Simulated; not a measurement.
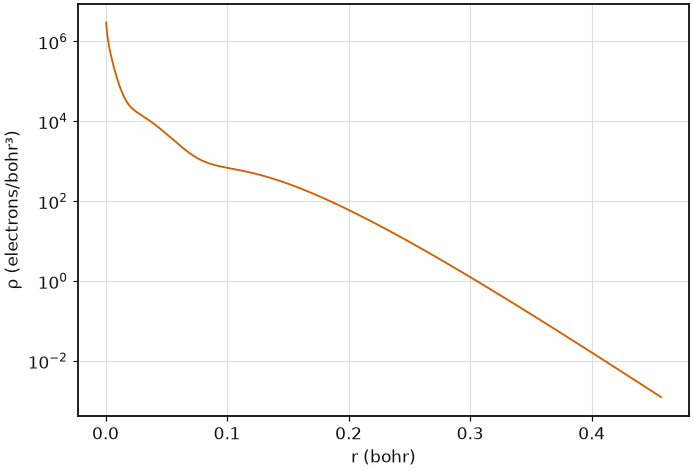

Pu⁷⁴⁺ (Z = 94, 20 electrons) in the configuration [Ar] 3d2 (high spin). Method: scalar-relativistic Kohn-Sham, BLYP, spin-polarised, spherical densities, finite nucleus; computed with the in-house radial solver.

The plot shows the electron density ρ(r) on a logarithmic scale.

Q: Describe it and give its main numbers.

Answer: The density falls from 3.0×10⁶ electrons/bohr³ at the inner end (r = 0.00053 bohr) to 0.001 at r = 0.462 bohr, a common measure of the size of an atom or ion. The steps in the slope mark the shells; the radial density has its minima at 0.017 and 0.086 bohr.

Cost: the run behind this took 0.1 s of wall time on one thread (processor not recorded).
